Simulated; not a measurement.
# Scatterers in a linear Ag chain

Wanted: T(E), conductance and thermopower of the chain with each of a few defects.

Method: DFT LDA, plane waves, PAW; relaxation of a chain's period, in the first sound run; inputs show where later runs differ.

### 1. Starting point

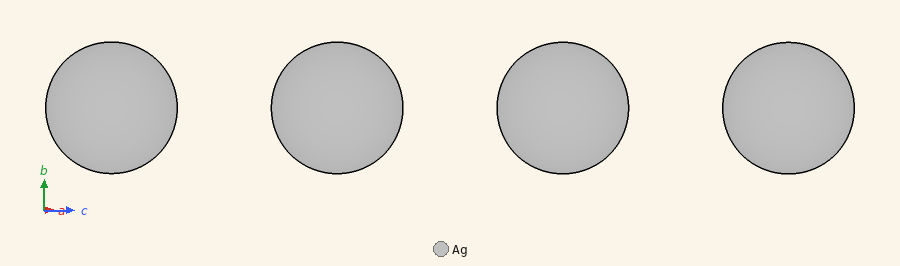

The starting structure, seen from the side, with the c axis across the page (silver light grey). 1×1×3 cells are drawn. Some periodic images of atoms are drawn too.

The cell holds 1 atom: 1 Ag. Cell: a = 7.500 Å, b = 7.500 Å, c = 2.697 Å, α = 90.0°, β = 90.0°, γ = 90.0°. Vacuum lies along a and b. The structure's axis is c.

### 2. Relaxing the period

Band widths follow the bond lengths, so the chain is relaxed first. The atoms and the third cell vector are free; the box across stays fixed as vacuum. Moments are seeded so that a magnetic state can form if it lies lower. A Fermi-Dirac smearing is set since the result may be a metal. The pressure printed is a third of the stress's trace over the whole box, vacuum included; only the stress along the axis is relaxed.

The input, input.yaml:

```yaml
crystal:
  lattice:
    - [7.5, 0.0, 0.0]
    - [0.0, 7.5, 0.0]
    - [0.0, 0.0, 2.697]
  atoms:
    - { symbol: Ag, position: [0.5, 0.5, 0.0], spin: 0.5 }
magnetization:
  spin_polarized: true
kpoints:
  mp_grid: { grid: [1, 1, 30] }
scf:
  occupations: { method: fermi_dirac, width: 0.05 }
hamiltonian:
  xc: lda
relax:
  cell: { fix: [a, b, alpha, beta, gamma] }
  max_steps: 60
```

Started as:

```console
$ dft run input.yaml --threads 4 --pin off --max-ram 8192MiB --backend cpu --events-out ev --progress --plain --runs-dir out
```

Numbers of over 12 decimals in the logs are rounded to 6 here.

What it wrote:

```text
Engine: dft, aarch64-unknown-linux-gnu
Pseudopotentials: kind: paw
Pseudopotential: Ag, paw, valence charge 19, recommended cutoff 420 eV (normal), Ag.paw
Functional definition: SPW92
  exchange = slater_x
  correlation = pw_c
Crystal: 1 atoms, lattice volume = 151.706 Å³
Basis set: ecut = 420 eV, 3017 PW (Γ)
Bands: 14, of which v1, the nominal top of the filled ones, is band 10 counted from 1 (9 counted from 0)
Symmetry: 16 space group operations
Space group: P4/mmm (ITA 123), of the structure as read, at distance tolerance 5.3e-5 Å
Magnetic group: BNS 123.339 (UNI 999), of the structure as read, at distance tolerance 5.3e-5 Å
k-points: 16 of 30
Non-local potential: Ag, projectors of the file, l = 0: 3, l = 1: 2, l = 2: 2, l = 3: 1
PAW form: soft (Blöchl's): semilocal exchange-correlation on the pseudo side does not see the compensation charge
PAW frozen core: Ag, regenerated for the run's functional, and the local potential with it (the file was generated under x = pbe(κ = 0.804, μ = 0.219515), c = pbe(β = 0.066725))
PAW one-centre angular grid: Ag, 590 points (default); XC on 64 Gauss nodes
Initial density: superposition of atomic densities (neutral atoms: chi_scale 0, normalization atom)
Starting moments: Σ|m| = 0.5 μB on 1 of 1 site
Initial wavefunctions: pseudopotential atomic-orbital guess
Functional: x = slater, c = lda
iter 1 solved again at ethr=7.70e-4 eV; its pass at ethr=3.10e-3 eV (dr2=1.46e-1 eV) is discarded
SCF iter   1: F=—  HF=-7456.080199 eV  |F-HF|=—  |Δ(HF+E_count)|=         —  Δρ=1.58e-2 (↑1.58e-2 ↓7.75e-3)  dr2=1.50e-1  dr2_m=1.80e-1  M=0.013 μB ∫|m|=0.036 μB  β_m=0.30  ethr=7.70e-4  ⟨swp⟩=1.0  Hψ=2907  notcnv=0
preconditioner: auto → Resta (q_TF=auto, 1.930 Å⁻¹)  ε∞=2.6  [insulator: Δε(μ)=0.206 eV  Ē_g=7.850 eV  σ=0.050 eV  W_gap=0.77  n_scr=20 (ndim 8)  ℏωp=10.0 eV  f_vac=0.721  D(μ)=0.31/eV (n_scr^D=0)  ε∞_Penn≈2.6  vacuum switching on, ρ_ref=4.5e-3 e/Å³]
spin=Collinear: Resta preconditioning applied to the charge; magnetization (m = ρ↑ − ρ↓) channel mixes plain (no charge-response kernel on spin).
SCF iter   2: F=—  HF=-7456.062843 eV  |F-HF|=—  |Δ(HF+E_count)|=   1.74e-2  Δρ=9.45e-3 (↑9.45e-3 ↓7.38e-3)  dr2=2.19e-2  dr2_m=9.35e-2  M=0.008 μB ∫|m|=0.026 μB  β_m=0.30  ethr=7.70e-4  ⟨swp⟩=2.3  Hψ=703  notcnv=0
SCF iter   3: F=—  HF=-7456.067465 eV  |F-HF|=—  |Δ(HF+E_count)|=   4.62e-3  Δρ=6.15e-3 (↑5.84e-3 ↓6.15e-3)  dr2=3.84e-3  dr2_m=4.83e-2  M=0.005 μB ∫|m|=0.019 μB  β_m=0.30  ethr=1.15e-4  ⟨swp⟩=2.2  Hψ=768  notcnv=0
SCF iter   4: F=—  HF=-7456.071369 eV  |F-HF|=—  |Δ(HF+E_count)|=   3.90e-3  Δρ=4.24e-3 (↑4.23e-3 ↓4.24e-3)  dr2=1.44e-4  dr2_m=2.49e-2  M=0.003 μB ∫|m|=0.015 μB  β_m=0.30  ethr=2.02e-5  ⟨swp⟩=2.0  Hψ=751  notcnv=0
SCF iter   5: F=—  HF=-7456.073826 eV  |F-HF|=—  |Δ(HF+E_count)|=   2.46e-3  Δρ=3.06e-3 (↑3.06e-3 ↓3.03e-3)  dr2=7.40e-5  dr2_m=1.29e-2  M=0.002 μB ∫|m|=0.011 μB  β_m=0.30  ethr=7.56e-7  ⟨swp⟩=2.0  Hψ=594  notcnv=0
SCF iter   6: F=—  HF=-7456.075083 eV  |F-HF|=—  |Δ(HF+E_count)|=   1.26e-3  Δρ=2.19e-3 (↑2.19e-3 ↓2.19e-3)  dr2=1.50e-6  dr2_m=6.67e-3  M=0.001 μB ∫|m|=0.008 μB  β_m=0.30  ethr=3.90e-7  ⟨swp⟩=2.3  Hψ=671  notcnv=0
SCF iter   7: F=—  HF=-7456.075728 eV  |F-HF|=—  |Δ(HF+E_count)|=   6.45e-4  Δρ=1.58e-3 (↑1.58e-3 ↓1.58e-3)  dr2=6.69e-7  dr2_m=3.46e-3  M=0.001 μB ∫|m|=0.006 μB  β_m=0.30  ethr=7.89e-9  ⟨swp⟩=3.2  Hψ=925  notcnv=0
Mixer restart at iter 7: flushing history
spin-set hold released at iteration 7 (site moments contracting): the magnetisation degrees of freedom join the quasi-Newton model from the next iteration; the mixer history was flushed
SCF iter   8: F=—  HF=-7456.076059 eV  |F-HF|=—  |Δ(HF+E_count)|=   3.31e-4  Δρ=1.14e-3 (↑1.14e-3 ↓1.13e-3)  dr2=3.77e-7  dr2_m=1.79e-3  M=0.001 μB ∫|m|=0.005 μB  β_m=0.65  ethr=3.52e-9  ⟨swp⟩=3.4  Hψ=949  notcnv=0
SCF iter   9: F=—  HF=-7456.076410 eV  |F-HF|=—  |Δ(HF+E_count)|=   3.51e-4  Δρ=1.37e-5 (↑1.25e-5 ↓1.37e-5)  dr2=1.87e-8  dr2_m=2.37e-7  M=-0.000 μB ∫|m|=0.000 μB  β_m=0.82  ethr=5.26e-10  ⟨swp⟩=3.0  Hψ=1909  notcnv=0
SCF iter  10: F=—  HF=-7456.076410 eV  |F-HF|=—  |Δ(HF+E_count)|=   3.97e-7  Δρ=5.37e-6 (↑5.37e-6 ↓3.09e-6)  dr2=1.07e-8  dr2_m=2.36e-8  M=-0.000 μB ∫|m|=0.000 μB  β_m=0.91  ethr=9.86e-11  ⟨swp⟩=3.6  Hψ=1268  notcnv=0
SCF iter  11: F=—  HF=-7456.076410 eV  |F-HF|=—  |Δ(HF+E_count)|=   4.53e-8  Δρ=2.91e-6 (↑2.18e-6 ↓2.91e-6)  dr2=3.23e-8  dr2_m=2.82e-10  M=-0.000 μB ∫|m|=0.000 μB  β_m=0.69  ethr=5.62e-11  ⟨swp⟩=3.5  Hψ=1256  notcnv=0
SCF iter  12: F=—  HF=-7456.076410 eV  |F-HF|=—  |Δ(HF+E_count)|=   9.74e-9  Δρ=1.55e-7 (↑1.55e-7 ↓1.01e-7)  dr2=3.80e-11  dr2_m=1.93e-11  M=-0.000 μB ∫|m|=0.000 μB  β_m=0.84  ethr=5.62e-11  ⟨swp⟩=3.4  Hψ=1213  notcnv=0
SCF iter  13: F=-7456.076410 eV  HF=-7456.076410 eV  |F-HF|=1.82e-12  |Δ(HF+E_count)|=  6.28e-11  Δρ=1.36e-8 (↑1.00e-8 ↓1.36e-8)  dr2=1.08e-12  dr2_m=8.64e-14  M=0.000 μB ∫|m|=0.000 μB  ethr=1.00e-12  ⟨swp⟩=2.0  Hψ=806  notcnv=0
WARN: the starting moments were not kept: the SCF closed with an absolute magnetisation of 8.9e-8 μB, where they sum to 0.5 μB in size (1 site). That is at most 0.1 of that sum. Measured as dr2_m measures the in/out step, that magnetisation stands 3.0e-15 eV from none, at or under the dr2_threshold of 1.0e-7 eV: it is no larger than a step whose dr2_m would equal this threshold. The system may hold no moment; this SC [...]
SCF 1 converged in 13 iterations: F = -7456.076410 eV  dr2 = 1.08e-12
  greatest PAW one-centre occupation: 1.002 electrons in one spin orbital (limit 2), on the Ag atom at site 0 (counted from 0), in its partial waves of l = 0
relax step   1: F+E_penalty+E_count = -7456.07641025 eV  Δ(F+E_penalty+E_count) = +0.000e0 eV  max|allowed force component| = 0.000e0 eV/Å  Δτ_max = 0.0000 Å  P = -0.700 GPa  Ω = 151.706 Å³  fix = [a, b, alpha, beta, gamma]  reactions: a -0.129, b -0.129 GPa  (13 SCF iters, dr2 threshold 1.00e-7 eV, accepted)
Crystal: 1 atoms, lattice volume = 146.841 Å³
Basis set: ecut = 420 eV, 2897 PW (Γ)
Initial density: handed on by an earlier stage of this run
Starting moments: Σ|m| = 0.5 μB on 1 of 1 site; this step starts from the density that it was given
Initial wavefunctions: those handed on with the density
iter 1 solved again at ethr=4.17e-6 eV; its pass at ethr=3.10e-3 eV (dr2=7.92e-4 eV) is discarded
SCF iter   1: F=—  HF=-7456.120402 eV  |F-HF|=—  |Δ(HF+E_count)|=         —  Δρ=6.81e-4 (↑6.81e-4 ↓2.96e-4)  dr2=8.58e-4  dr2_m=1.57e-4  M=0.000 μB ∫|m|=0.001 μB  β_m=0.30  ethr=4.17e-6  ⟨swp⟩=2.0  Hψ=3060  notcnv=0
[...]
SCF iter   3: F=—  HF=-7456.129035 eV  |F-HF|=—  |Δ(HF+E_count)|=   1.16e-5  Δρ=1.85e-4 (↑1.85e-4 ↓1.25e-4)  dr2=2.47e-5  dr2_m=2.03e-5  M=0.000 μB ∫|m|=0.001 μB  β_m=0.60  ethr=8.97e-7  ⟨swp⟩=2.2  Hψ=583  notcnv=0
SCF iter   4: F=—  HF=-7456.129047 eV  |F-HF|=—  |Δ(HF+E_count)|=   1.19e-5  Δρ=1.12e-5 (↑1.12e-5 ↓8.36e-6)  dr2=9.58e-7  dr2_m=4.61e-8  M=0.000 μB ∫|m|=0.000 μB  β_m=0.80  ethr=1.30e-7  ⟨swp⟩=2.2  Hψ=725  notcnv=0
iter 5 did not close the SCF: its close was put off for a magnetic moment that had not settled (scf_convergence_deferred on its scf_iter line)
SCF iter   5: F=-7456.129047 eV  HF=-7456.129047 eV  |F-HF|=8.86e-9  |Δ(HF+E_count)|=   1.91e-7  Δρ=3.12e-6 (↑2.33e-6 ↓3.12e-6)  dr2=4.12e-8  dr2_m=8.20e-10  M=-0.000 μB ∫|m|=0.000 μB  β_m=0.90  ethr=5.26e-10  ⟨swp⟩=4.0  Hψ=1361  notcnv=0
iter 6 did not close the SCF: its close was put off for a magnetic moment that had not settled (scf_convergence_deferred on its scf_iter line)
SCF iter   6: F=-7456.129047 eV  HF=-7456.129047 eV  |F-HF|=2.46e-10  |Δ(HF+E_count)|=   1.73e-8  Δρ=3.38e-7 (↑3.38e-7 ↓2.02e-7)  dr2=1.86e-10  dr2_m=4.46e-11  M=-0.000 μB ∫|m|=0.000 μB  β_m=0.95  ethr=2.17e-10  ⟨swp⟩=1.7  Hψ=1336  notcnv=0
SCF iter   7: F=-7456.129047 eV  HF=-7456.129047 eV  |F-HF|=5.46e-12  |Δ(HF+E_count)|=  2.12e-10  Δρ=3.47e-8 (↑2.51e-8 ↓3.47e-8)  dr2=1.34e-12  dr2_m=6.70e-13  M=-0.000 μB ∫|m|=0.000 μB  ethr=1.00e-12  ⟨swp⟩=1.0  Hψ=1170  notcnv=0
the starting moments were not kept: the SCF closed with an absolute magnetisation of 1.8e-7 μB, where they sum to 0.5 μB in size (1 site). That is at most 0.1 of that sum. Measured as dr2_m measures the in/out step, that magnetisation stands 1.3e-14 eV from none, at or under the dr2_threshold of 1.0e-7 eV: it is no larger than a step whose dr2_m would equal this threshold.
SCF 3 converged in 7 iterations: F = -7456.129047 eV  dr2 = 1.34e-12
relax step   3: F+E_penalty+E_count = -7456.12904711 eV  Δ(F+E_penalty+E_count) = -8.790e-3 eV  max|allowed force component| = 0.000e0 eV/Å  Δτ_max = 0.0000 Å  P = +0.107 GPa  Ω = 141.415 Å³  energy of the carried Pulay correction = +1.936e-4 eV  fix = [a, b, alpha, beta, gamma]  reactions: a -0.130, b -0.130 GPa  (7 SCF iters, dr2 threshold 1.00e-7 eV, accepted)
[...]
relax step   4: F+E_penalty+E_count = -7456.13209602 eV  Δ(F+E_penalty+E_count) = -3.049e-3 eV  max|allowed force component| = 0.000e0 eV/Å  Δτ_max = 0.0000 Å  P = -0.081 GPa  Ω = 143.102 Å³  energy of the carried Pulay correction = +1.611e-4 eV  fix = [a, b, alpha, beta, gamma]  reactions: a -0.130, b -0.130 GPa  (6 SCF iters, dr2 threshold 1.00e-7 eV, accepted)
Initial wavefunctions: pseudopotential atomic-orbital guess (no wavefunctions were taken with the density)
iter 1 solved again at ethr=2.75e-7 eV; its pass at ethr=3.10e-3 eV (dr2=5.22e-5 eV) is discarded
SCF iter   1: F=—  HF=-7456.131873 eV  |F-HF|=—  |Δ(HF+E_count)|=         —  Δρ=2.46e-5 (↑2.46e-5 ↓2.46e-5)  dr2=4.68e-7  dr2_m=5.03e-12  M=0.000 μB ∫|m|=0.000 μB  β_m=0.30  ethr=2.75e-7  ⟨swp⟩=3.0  Hψ=3546  notcnv=0
preconditioner: auto → Resta (q_TF=auto, 1.949 Å⁻¹)  ε∞=2.5  [insulator: Δε(μ)=0.358 eV  Ē_g=8.525 eV  σ=0.050 eV  W_gap=0.95  n_scr=20 (ndim 8)  ℏωp=10.3 eV  f_vac=0.732  D(μ)=0.14/eV (n_scr^D=0)  ε∞_Penn≈2.5  vacuum switching on, ρ_ref=5.3e-3 e/Å³]
spin=Collinear: Resta preconditioning applied to the charge; magnetization (m = ρ↑ − ρ↓) channel mixes plain (no charge-response kernel on spin).
SCF iter   2: F=—  HF=-7456.131881 eV  |F-HF|=—  |Δ(HF+E_count)|=   7.13e-6  Δρ=1.66e-5 (↑1.66e-5 ↓1.66e-5)  dr2=1.94e-7  dr2_m=2.82e-12  M=0.000 μB ∫|m|=0.000 μB  β_m=0.52  ethr=2.46e-9  ⟨swp⟩=2.6  Hψ=722  notcnv=0
SCF iter   3: F=—  HF=-7456.131881 eV  |F-HF|=—  |Δ(HF+E_count)|=   6.74e-8  Δρ=4.19e-6 (↑4.19e-6 ↓4.18e-6)  dr2=1.18e-8  dr2_m=3.11e-13  M=0.000 μB ∫|m|=0.000 μB  β_m=0.54  ethr=1.02e-9  ⟨swp⟩=2.0  Hψ=714  notcnv=0
SCF iter   4: F=—  HF=-7456.131881 eV  |F-HF|=—  |Δ(HF+E_count)|=   5.61e-9  Δρ=3.85e-7 (↑3.84e-7 ↓3.85e-7)  dr2=1.62e-10  dr2_m=1.56e-14  M=0.000 μB ∫|m|=0.000 μB  β_m=0.74  ethr=6.19e-11  ⟨swp⟩=2.0  Hψ=736  notcnv=0
SCF iter   5: F=-7456.131881 eV  HF=-7456.131881 eV  |F-HF|=1.82e-12  |Δ(HF+E_count)|=  6.73e-11  Δρ=2.03e-8 (↑1.97e-8 ↓2.03e-8)  dr2=6.55e-13  dr2_m=4.99e-16  M=0.000 μB ∫|m|=0.000 μB  ethr=1.00e-12  ⟨swp⟩=3.6  Hψ=1885  notcnv=0
the starting moments were not kept: the SCF closed with an absolute magnetisation of 5.7e-9 μB, where they sum to 0.5 μB in size (1 site). That is at most 0.1 of that sum. Measured as dr2_m measures the in/out step, that magnetisation stands 1.4e-17 eV from none, at or under the dr2_threshold of 1.0e-11 eV: it is no larger than a step whose dr2_m would equal this threshold.
SCF 5 converged in 5 iterations: F = -7456.131881 eV  dr2 = 6.55e-13
relax step   5: F+E_penalty+E_count = -7456.13188061 eV  Δ(F+E_penalty+E_count) = +2.154e-4 eV  max|allowed force component| = 0.000e0 eV/Å  Δτ_max = 0.0000 Å  P = -0.080 GPa  Ω = 143.102 Å³  fix = [a, b, alpha, beta, gamma]  reactions: a -0.130, b -0.130 GPa  stress off target by 1.86e-2 GPa on what of the cell is left free  SCF on the basis re-selected at this cell (its energy is not comparable with the rows above)  (5 SCF iters)
basis re-selected at this cell: Δ(F+E_penalty+E_count) = +2.154e-4 eV, ΔP = +0.001 GPa vs the last step (what re-selecting the basis moved, of the pressure what is left beyond the Pulay correction that the steps carried, after the strain that the cell walked since its last selection, with what the two solves' SCF thresholds leave and, on support functions, any second-order correction that the steps lacked; it is no measure of the basis error at this ecutwfc). The dense FFT grid was sized anew with the basis: this SCF ran on 54×54×18 points, the steps before it on 54×54×20, so part of this shift can come from that change (see relax.cell in the input reference). [rest of the remark cut]
SCF converged after 5 iterations
Magnetization: 0.0000 μB (9.5000 up, 9.5000 down)
Absolute magnetization: 0.0000 μB (∫|ρ↑−ρ↓|, with the PAW one-centre terms)
Spin contamination: 0.0000 ħ² per cell (⟨S²⟩ above its minimum at these occupations)
Per-site moments (μB) at R_I (Å): [(-1.1593683715379085e-9, 1.049414)]
Free energy (F): -7456.131881 eV
Harris-Foulkes:  -7456.131881 eV  (|F-HF|=1.82e-12)
Internal energy: -7456.130209 eV  (E = F + TS)
E sigma→0 (E₀):  -7456.131045 eV
Entropy (-TS):   -0.001671 eV (-1.671 meV/atom)
Fermi energy:    -2.930117 eV
--- Per-component energies (eV) ---
  E_band       = -587.114921
  E_kinetic    = 528.867679
  E_local      = -6273.860220  (includes V_loc(G=0)·N_el)
  E_nonlocal   = 88.576508
  E_hartree    = 2859.163376
  E_xc         = -181.036814
  E_vxc        = -231.151123  (∫ρ·V_xc dr)
  E_paw        = -3772.982172  (= ΣΔE_a)
  E_vpaw       = -417.874811  (= ΣTr[D̂ρ^β])
  E_aug_tail   = 0.000256  (compensation charges beyond the density's cutoff)
  E_ewald      = -705.583630
  E_core_change = 0.724807  (= ΣΔE_core)
  E_smearing   = -0.001671  (= −TS)
  E_closure    = -0.000000  (closes the sum)
  Σ components = -7456.131881   (vs F -7456.131881, Δ=0.00e0)
--- Forces (eV/Å), atoms counted from 1 ---
  atom   1  Ag    -0.00000000    -0.00000000     0.00000000
  max |Σ_I F_I| component: 5.05e-29 eV/Å
--- Stress (GPa, compression-positive) ---
       -0.129554      -0.000000       0.000000
       -0.000000      -0.129554      -0.000000
        0.000000      -0.000000       0.018643
  P = ⅓ Tr σ = -0.0802 GPa (-0.802 kbar)
--- Relaxed structure (4 steps of the walk, 4 accepted, 1 SCFs on fresh bases) ---
  F+E_penalty+E_count = -7456.13188061 eV   max|allowed force component| = 0.000e0 eV/Å   (the final SCF, on the basis selected at the relaxed cell)
  cell:  # Å, volume = 143.1020 Å³
    - [7.5, 0, 0]
    - [0, 7.5, 0]
    - [0, 0, 2.544035]
  atoms:
    - { symbol: Ag, position: [0.5, 0.5, 0.0] }
```

The job ended after 5.1 s (4 threads of Arm Neoverse V2, shared host; peak memory 0.37 GiB).

Relaxation path:

| step | energy less that of the first step (eV) | largest force component (eV/Å) | pressure (GPa) | volume (Å³) |
| --- | --- | --- | --- | --- |
| 1 | 0.0000 | 0.0000 | -0.70 | 151.71 |
| 2 | -0.0438 | 0.0000 | -0.41 | 146.84 |
| 3 | -0.0526 | 0.0000 | 0.11 | 141.41 |
| 4 | -0.0557 | 0.0000 | -0.08 | 143.10 |
| 5* | -0.0555 | 0.0000 | -0.08 | 143.10 |

Relaxation steps marked * repeat the geometry before them on a plane-wave basis chosen anew for their cell, so energy and pressure can jump there.

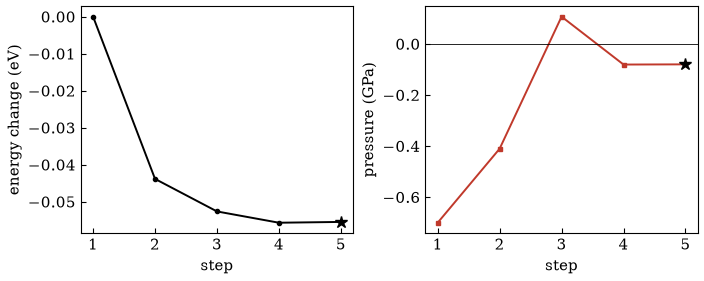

Energy and pressure along the relaxation. Stars mark steps on a basis chosen anew.

| cell as run | before | after | change |
| --- | --- | --- | --- |
| c (Å) | 2.697 | 2.544 | -5.7 % |

The relaxed structure:

```
Ag
1.0
     7.50000    0.00000    0.00000
     0.00000    7.50000    0.00000
     0.00000    0.00000    2.54403
Ag
1
Direct
  0.50000 0.50000 0.00000
```

This step gave:

| Quantity | Value |
| --- | --- |
| energy at zero smearing | -7456.1310 eV |
| cell length along the wire | 2.544 Å |

The cell's length comes to 2.544 Å with no moment.

(Part 1 of 6 ends here.)

[Logs are printed without paths, hosts, clocks, repeated set-up lines and the standing remarks that a program may print on its own settings, such as how far it seeks lower states.]

[Hosts, paths, dates, database ids (printed as entryN), source tags and the programs' standing remarks are cut or masked in the printed files.]
